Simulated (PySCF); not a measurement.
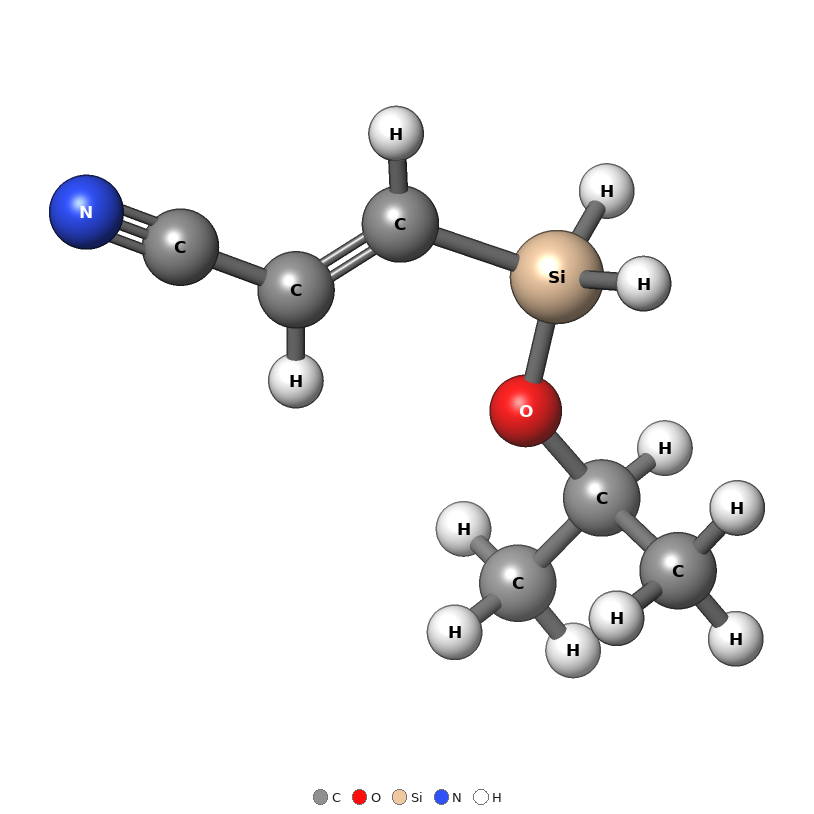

Computed geometry: GFN2-xTB optimisation. No frequency run is at hand to confirm it as a minimum. Level of theory: PBE0/pcSseg-1, gas phase (PySCF 2.14.0).

> Estimate the HOMO energy (Kohn–Sham orbital).

−8.19 eV.

> Estimate the LUMO energy (Kohn–Sham orbital).

−1.75 eV.

> Estimate the dipole moment.

5.42 D.

The geometry is semi-empirical. Around Si such bond lengths and angles can be off by a tenth of an ångström or more and by several degrees, and values that hang on the shape move with them.

Cost: the PBE0/pcSseg-1 NMR shielding run behind this (20 atoms in its input) needed 30 s (wall time) on one thread of Intel Xeon 6975P-C, with a peak memory of 1 GiB. The host was shared with other jobs, which can slow a run.
